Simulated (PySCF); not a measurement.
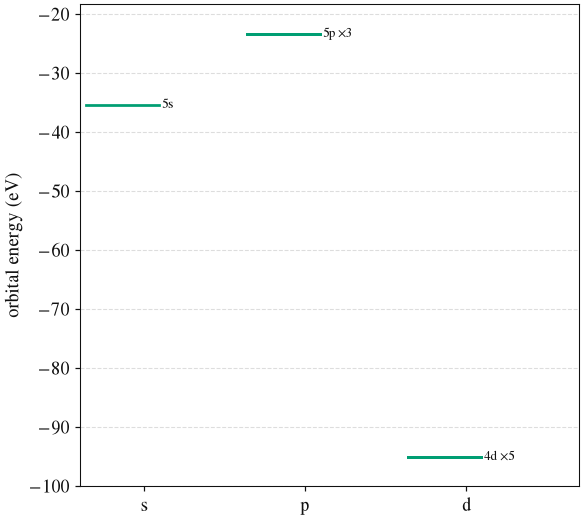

**Figure 1.** Orbital energies of the mean field, from the top down to −95.1 eV, by angular momentum; ×n counts the orbitals under one label. The highest filled orbital is 5p at −23.4 eV, the lowest empty one s at −3.15 eV.

**Run report: Cs⁺, atomic calculation**

- system: Cs⁺, configuration 1s2 2s2 2p6 3s2 3p6 3d10 4s2 4p6 4d10 5s2 5p6, multiplicity 1.
- method: unrestricted HF, jorge-DZP-DKH, non-relativistic, point nucleus (PySCF)

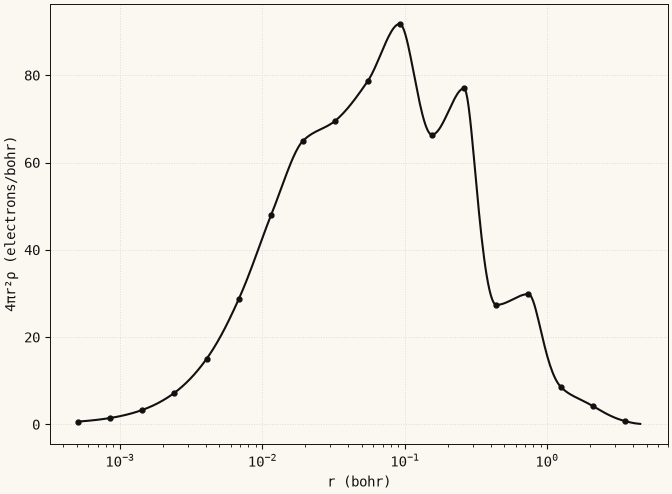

**Figure 2.** Spherically averaged radial density 4πr²ρ of the mean field; markers are the stored points, which are sparse, and the line is a monotone interpolation between them. The largest stored value is 91.8 electrons/bohr at r = 0.092 bohr. Root-mean-square radii of the shells: 3s 0.342, 4s 0.787, 4p 0.810, 4d 0.901, 5s 2.00, 5p 2.31 bohr.

Input and output of the run follow.

The input:
```python
from pyscf import gto, scf, dft, mp, cc
import basis_set_exchange as bse
mol = gto.M(atom="Cs 0 0 0", charge=1, spin=0, symmetry="D2h",
            basis=gto.basis.parse(bse.get_basis("jorge-DZP-DKH", elements=["Cs"], fmt="nwchem", header=False)))
mf = scf.UHF(mol)
mf.irrep_nelec = {'Ag': (9, 9), 'B1g': (2, 2), 'B2g': (2, 2), 'B3g': (2, 2), 'B1u': (4, 4), 'B2u': (4, 4), 'B3u': (4, 4)}
mf.kernel()
```

The script is an equivalent of what the driver set up; the driver started from orbitals of its own, so the log can be shorter than this script's would be, and it computed the properties (radii, ⟨L²⟩, response) afterwards. It held the occupations shell by shell, which the script's counts by irreducible representation don't always enforce.

Launched within a batch (the task file carries these settings):
```bash
OMP_NUM_THREADS=1 python <driver script> TASK.json OUT
```

Log (extracts):
```
damping factor = 0
level_shift factor = 0
DIIS = <class 'pyscf.scf.diis.CDIIS'>
diis_start_cycle = 1
diis_space = 10
diis_damp = 0
SCF conv_tol = 1e-09
SCF conv_tol_grad = None
number electrons alpha = 27  beta = 27
cycle= 1 E= -7441.9929660076  delta_E= -1.51e-10  |g|= 9.17e-06  |ddm|= 3.78e-05
converged SCF energy = -7441.9929660076  <S^2> = -3.5527137e-15  2S+1 = 1
```

Outcome:

- outcome: converged
- total energy: −7441.9930 hartree
- kinetic energy: 7583.3851 hartree
- −E/T (1 by the virial theorem at the basis-set limit): 0.9814
- SCF iterations: 1
- hardware: 1 thread of Arm Neoverse N1, 40 GiB of memory available, shared host

What is odd here:

The input is odd on purpose: basis contracted for another Hamiltonian. The program ran to the end. Its numbers are those of this setting; this run alone doesn't show how far the oddity moves them. Relativity is left out, which matters for an atom this heavy.

Cost: the PySCF run behind this took 0.16 s on one thread of Arm Neoverse N1. The machine was shared with other jobs. Work shared with other runs, such as the integrals, isn't counted.
